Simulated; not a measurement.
# Stack of 1T-GeTe2 under 1T-VSeTe, upper layer turned by 180° in a perpendicular field, part 3 of 5

What dipole does a perpendicular field induce in the stack of 1T-GeTe2 under 1T-VSeTe, upper layer turned by 180°? A positive field points along +c.

Plane-wave DFT, PBE+U-D4, built-in PAW.

So far. Step 2 (Relaxing the slab): The lattice constant a goes from 3.502 to 3.679 Å.

## Step 3: Atoms held, field 0 (continued)

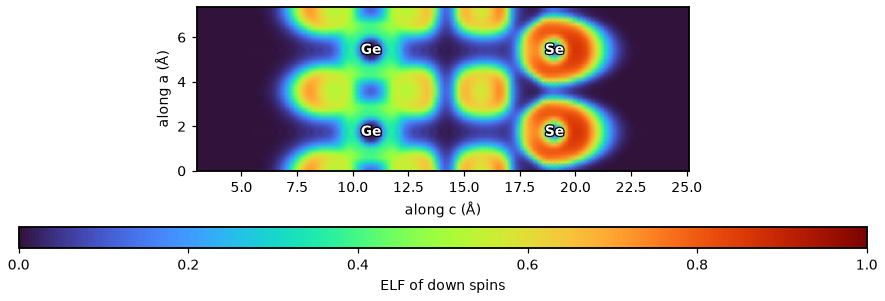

ELF of down spins in the ca plane at fractional y = 0.000, with atoms of Ge and Se within 0.2 Å of it. It is the smooth field of the valence electrons, not physical close to the nuclei. The map starts off the cell's origin, so that atoms lie inside it. The far vacuum is left out of the map.

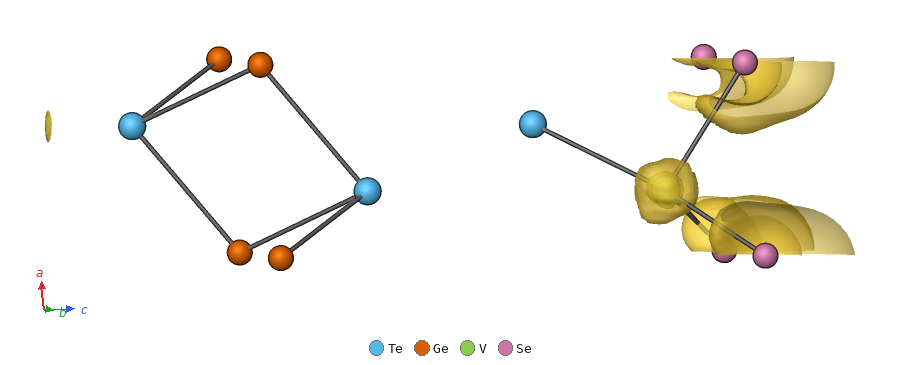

Surface of ELF of down spins = 0.79. Bonds to atoms that aren't drawn are left out.

The work function of the upper face is 5.87 eV.

## Step 4: Single point, field 0.05 V/Å

Input file input.yaml:

```yaml
crystal:
  lattice:
    - [3.6791500018, 0.0, 0.0]
    - [-1.8395750009, 3.1862373659, 0.0]
    - [0.0, 0.0, 28.0805941031]
  atoms:
    - { symbol: Te, position: [0.6666666667, 0.3333333333, 0.3205060394], spin: 0.01 }
    - { symbol: Ge, position: [0.0, 0.0, 0.3857235193] }
    - { symbol: Te, position: [0.3333333333, 0.6666666667, 0.4507761167] }
    - { symbol: Te, position: [0.6666666667, 0.3333333333, 0.563420695], spin: -0.16 }
    - { symbol: V, position: [0.3333333333, 0.6666666667, 0.6315822455], spin: 1.88 }
    - { symbol: Se, position: [0.0, 0.0, 0.6794939606], spin: -0.17 }
magnetization:
  spin_polarized: true
kpoints:
  mp_grid: { grid: [18, 18, 1] }
  band_path:
    path: [[0, 0, 0], [0.5, 0, 0], [0.33333333, 0.33333333, 0], [0, 0, 0]]
    npoints: 16
hamiltonian:
  xc: pbe
  dispersion: d4
  hubbard: { sites: [{ species: V, l: d, u_eff: 3.0 }] }
scf:
  occupations: { method: fermi_dirac, width: 0.02585 }
  convergence: { dr2_threshold: 1.0e-10 }
efield:
  axis: 3
  dipole_correction: true
  ramp_position: 0.97
  ramp_width: 0.06
  amplitude: 0.05
output:
  write_potential: true
  write_density: true
  volumetric_format: npy
```

On the command line:

```console
> dft run input.yaml --threads 4 --pin off --max-ram 12288MiB --backend cpu --events-out ev --progress --plain --runs-dir out
```

Numbers of over 12 decimals in the logs are rounded to 6 here.

The log of the run:

```text
[...]
Crystal: 6 atoms, lattice volume = 329.179 Å³
Basis set: ecut = 420 eV, 6417 PW (Γ)
Bands: 56, of which v1, the nominal top of the filled ones, is band 46 counted from 1 (45 counted from 0)
Symmetry: 6 space group operations
k-points: 37 of 324 (time reversal used)
[...]
Starting moments: Σ|m| = 2.22 μB on 4 of 6 sites
[...]
k-point 1 ↑: bands = [... 42 lower, 1.7950, 2.2508, 2.5596, 2.6671, 3.0518, 3.2161, 3.3824, 4.7568, ... 6 higher]
  k-point 2 ↑: bands = [... 42 lower, 1.4466, 1.6668, 2.0768, 2.5080, 2.9682, 3.2502, 3.5041, 4.3561, ... 6 higher]
  k-point 36 ↓: bands = [... 42 lower, 0.0870, 0.3123, 0.4942, 1.2226, 4.3066, 4.4686, 4.7082, 4.9168, ... 6 higher]
Occupation matrices written to <dir>
[key lines of the parts left out:]
SCF converged after 82 iterations
Magnetization: 1.6525 μB (46.3262 up, 44.6738 down)
Free energy (F): -33617.133598 eV
Fermi energy:    1.705462 eV
Dipole field:    D = -0.020652 V/Å  (p = -0.037570 e·Å, saw-weighted, corrected)
```

Run time: 11 min. Hardware: 4 threads of Arm Neoverse V1, shared host; peak memory 6.6 GiB; 43 min of CPU time.

The dipole is -0.0376 e·Å, 0.0404 e·Å from its value without field.

## Step 5: Single point, field -0.05 V/Å

input.yaml: that of step 4 with these lines changed.

```diff
@@ -31,3 +31,3 @@
   ramp_width: 0.06
-  amplitude: 0.05
+  amplitude: -0.05
 output:
```

The log of the run:

```text
[...]
Crystal: 6 atoms, lattice volume = 329.179 Å³
Basis set: ecut = 420 eV, 6417 PW (Γ)
Bands: 56, of which v1, the nominal top of the filled ones, is band 46 counted from 1 (45 counted from 0)
Symmetry: 6 space group operations
k-points: 37 of 324 (time reversal used)
[...]
Starting moments: Σ|m| = 2.22 μB on 4 of 6 sites
[...]
k-point 1 ↑: bands = [... 42 lower, 1.8067, 2.2632, 2.5718, 2.6732, 3.0588, 3.2193, 3.4002, 4.7621, ... 6 higher]
  k-point 2 ↑: bands = [... 42 lower, 1.4583, 1.6781, 2.0833, 2.5201, 2.9753, 3.2538, 3.5186, 4.3596, ... 6 higher]
  k-point 36 ↓: bands = [... 42 lower, 0.0992, 0.3091, 0.5072, 1.2364, 4.3126, 4.4769, 4.7196, 4.9339, ... 6 higher]
Occupation matrices written to <dir>
[key lines of the parts left out:]
SCF converged after 88 iterations
Magnetization: 1.6565 μB (46.3282 up, 44.6718 down)
Free energy (F): -33617.141400 eV
Fermi energy:    1.717032 eV
Dipole field:    D = -0.065115 V/Å  (p = -0.118455 e·Å, saw-weighted, corrected)
```

It took 13 min on 4 threads; peak memory 6.6 GiB; 52 min of CPU time.

The dipole is -0.118 e·Å, -0.0404 e·Å from its value without field.

## Step 6: Single point, field 0.1 V/Å

input.yaml: that of step 5 with these lines changed.

```diff
@@ -29,5 +29,5 @@
   dipole_correction: true
-  ramp_position: 0.97
-  ramp_width: 0.06
-  amplitude: -0.05
+  ramp_position: 0.9608
+  ramp_width: 0.0719
+  amplitude: 0.1
 output:
```

The log of the run:

```text
[...]
Crystal: 6 atoms, lattice volume = 329.179 Å³
Basis set: ecut = 420 eV, 6417 PW (Γ)
Bands: 56, of which v1, the nominal top of the filled ones, is band 46 counted from 1 (45 counted from 0)
Symmetry: 6 space group operations
k-points: 37 of 324 (time reversal used)
[...]
Starting moments: Σ|m| = 2.22 μB on 4 of 6 sites
[...]
k-point 1 ↑: bands = [... 42 lower, 1.7978, 2.2533, 2.5623, 2.6727, 3.0570, 3.2228, 3.3822, 4.7628, ... 6 higher]
  k-point 2 ↑: bands = [... 42 lower, 1.4495, 1.6699, 2.0822, 2.5107, 2.9733, 3.2569, 3.5055, 4.3630, ... 6 higher]
  k-point 36 ↓: bands = [... 42 lower, 0.0896, 0.3226, 0.4965, 1.2244, 4.3122, 4.4730, 4.7111, 4.9169, ... 6 higher]
Occupation matrices written to <dir>
[key lines of the parts left out:]
SCF converged after 89 iterations
Magnetization: 1.6505 μB (46.3252 up, 44.6748 down)
Free energy (F): -33617.132731 eV
Fermi energy:    1.708378 eV
Dipole field:    D = 0.001587 V/Å  (p = 0.002887 e·Å, saw-weighted, corrected)
```

The job ended after 13 min (4 threads; peak memory 6.6 GiB; 52 min of CPU time).

The dipole is 0.00289 e·Å, 0.0809 e·Å from its value without field.

## Step 7: Atoms held, field 0.2 V/Å

input.yaml: that of step 6 with these lines changed.

```diff
@@ -31,3 +31,3 @@
   ramp_width: 0.0719
-  amplitude: 0.1
+  amplitude: 0.2
 output:
```

The log of the run:

```text
[...]
Crystal: 6 atoms, lattice volume = 329.179 Å³
Basis set: ecut = 420 eV, 6417 PW (Γ)
Bands: 56, of which v1, the nominal top of the filled ones, is band 46 counted from 1 (45 counted from 0)
Symmetry: 6 space group operations
k-points: 37 of 324 (time reversal used)
[...]
Starting moments: Σ|m| = 2.22 μB on 4 of 6 sites
[...]
k-point 1 ↑: bands = [... 42 lower, 1.7901, 2.2448, 2.5541, 2.6704, 3.0539, 3.2220, 3.3684, 4.7609, ... 6 higher]
  k-point 2 ↑: bands = [... 42 lower, 1.4417, 1.6626, 2.0796, 2.5025, 2.9701, 3.2562, 3.4949, 4.3633, ... 6 higher]
  k-point 36 ↓: bands = [... 42 lower, 0.0815, 0.3296, 0.4876, 1.2145, 4.3100, 4.4685, 4.7034, 4.9037, ... 6 higher]
Occupation matrices written to <dir>
[key lines of the parts left out:]
SCF converged after 80 iterations
Magnetization: 1.6464 μB (46.3232 up, 44.6768 down)
Free energy (F): -33617.137067 eV
Fermi energy:    1.700738 eV
Dipole field:    D = 0.046090 V/Å  (p = 0.083844 e·Å, saw-weighted, corrected)
```

It took 11 min on 4 threads; peak memory 6.6 GiB; 45 min of CPU time.

The dipole is 0.0838 e·Å, 0.162 e·Å from its value without field.

## Step 8: Atoms held, field 0.3 V/Å

input.yaml: that of step 7 with these lines changed.

```diff
@@ -29,6 +29,8 @@
   dipole_correction: true
-  ramp_position: 0.9608
-  ramp_width: 0.0719
-  amplitude: 0.2
+  ramp_position: 0.9583
+  ramp_width: 0.077
+  amplitude: 0.3
 output:
+  dos: { projected: true, e_range: [-6, 5] }
+  bader: true
   write_potential: true
@@ -36 +38,2 @@
   volumetric_format: npy
+  elf: true
```

The log of the run:

```text
[...]
Crystal: 6 atoms, lattice volume = 329.179 Å³
Basis set: ecut = 420 eV, 6417 PW (Γ)
Bands: 56, of which v1, the nominal top of the filled ones, is band 46 counted from 1 (45 counted from 0)
Symmetry: 6 space group operations
k-points: 37 of 324 (time reversal used)
[...]
Starting moments: Σ|m| = 2.22 μB on 4 of 6 sites
[...]
Occupation matrices written to <dir>
--- Bader charges: 6 sites ---
  site symbol  charge [e]  shift [e]    m [muB]
     0     Te     -0.2107     0.0000    -0.0074
     1     Ge      0.3706     0.0000    -0.0011
     2     Te     -0.1419     0.0000    -0.0101
     3     Te     -0.5087     0.0015    -0.2242
     4      V      1.2485     0.0008     2.0655
     5     Se     -0.7578     0.0007    -0.1804
  estimated error of the sums over rays = 5.9e-4 e
[key lines of the parts left out:]
SCF converged after 88 iterations
Magnetization: 1.6424 μB (46.3212 up, 44.6788 down)
Free energy (F): -33617.149502 eV
Fermi energy:    1.692018 eV
Dipole field:    D = 0.090627 V/Å  (p = 0.164864 e·Å, saw-weighted, corrected)
```

Run time: 14 min. Hardware: 4 threads; peak memory 6.6 GiB; 56 min of CPU time.

The dipole is 0.165 e·Å, 0.243 e·Å from its value without field.

## Step 9: Response, atoms held

o

This step: plane-wave DFT, PBE+U-D4, built-in PAW; response to a field along the normal, atoms held.

The dipoles give the slope, and the difference of two potentials shows where the field is screened.

Numbers from this step:

```
equivalent conductor thickness p/(ε₀AE) : 12.49 Å
distance between the outer atoms        : 10.08 Å
```

The dipole of the cell by applied field:

```csv
applied field (V/Å),dipole of the cell (e·Å)
-0.050,-0.118
0.000,-0.0780
0.050,-0.0376
0.100,0.00289
0.200,0.0838
0.300,0.165
```

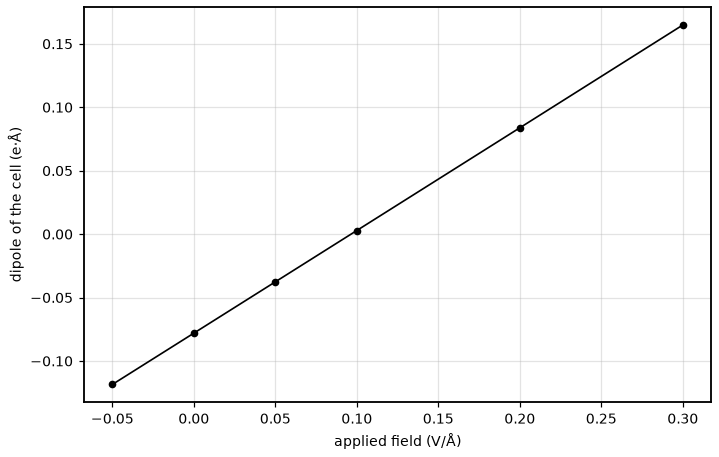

Dipole of the cell against applied field.

Table of total moment by applied field:

```csv
applied field (V/Å),total moment (μB)
-0.050,1.66
0.000,1.65
0.050,1.65
0.100,1.65
0.200,1.65
0.300,1.64
```

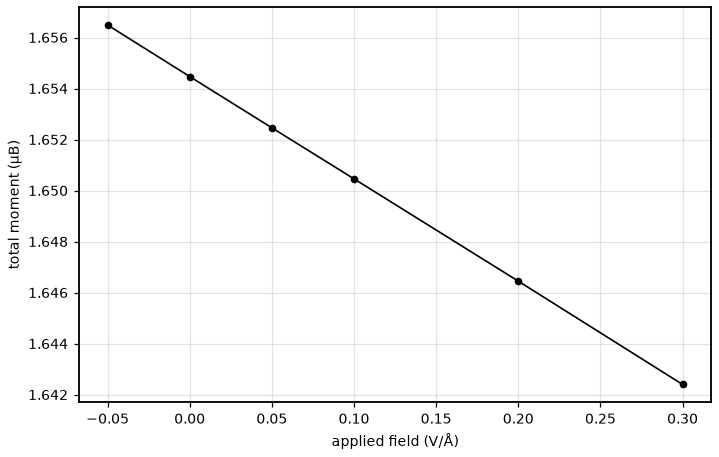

Total moment, plotted against applied field.

Local field over the applied field, running mean. From the potentials at -0.05 and 0.05 V/Å; running mean over 2.5 Å. Local field over applied field against z:

```csv
z (Å),local field over applied field
5,0.992
6,0.941
7,0.723
8,0.368
9,0.0797
10,0.00456
11,0.00261
12,0.00769
13,6.8e-4
14,-0.00855
15,-0.00633
16,0.0179
17,0.0348
18,0.0363
19,0.133
20,0.446
21,0.787
22,0.963
23,0.996
```

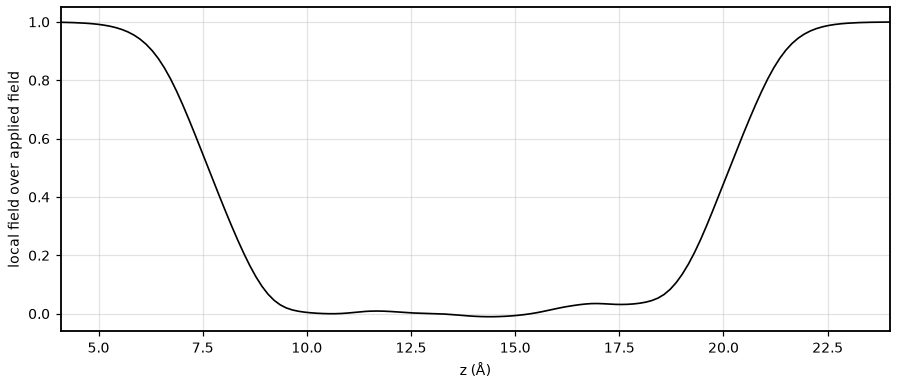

Local field over applied field, plotted against z.

Electrons, planar mean, per unit field. Induced electron density against z:

```csv
z (Å),induced electron density (e/Å³ per V/Å)
5,3.8e-5
6,2.9e-4
7,0.00171
8,0.00326
9,4.9e-4
10,-1.9e-4
11,7.0e-5
12,-1.4e-4
13,1.1e-4
14,6.3e-5
15,-3.9e-5
16,-2.7e-4
17,-7.0e-5
18,5.3e-4
19,-8.7e-4
20,-0.00349
21,-0.00127
22,-1.7e-4
23,-1.7e-5
```

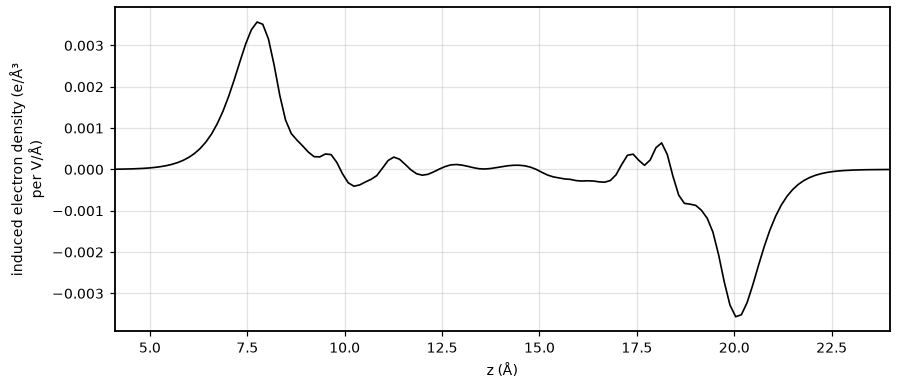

Induced electron density, plotted against z.

By hand: between -0.05 and 0.05 V/Å the dipole changes by 0.08088 e·Å, a slope of 0.8088 e·Å²/V. A perfect conductor of thickness t has p = ε₀AEt, so t = 180.95 × 0.8088 / 11.723 = 12.49 Å (e/ε₀ = 180.95 V·Å, A in Å²).

The induced dipole is that of a conductor 12.49 Å thick.

[end of part 3 of 5]

[Logs are printed without paths, hosts, clocks, repeated set-up lines and the standing remarks that a program may print on its own settings, such as how far it seeks lower states.]

[Hosts, paths, dates, database ids (printed as entryN), source tags and the programs' standing remarks are cut or masked in the printed files.]

[Maps of the electrostatic potential energy from the program leave out the sawtooth potential of an applied field or a dipole correction, so their vacuum need not be flat; planar profiles and work functions include it.]
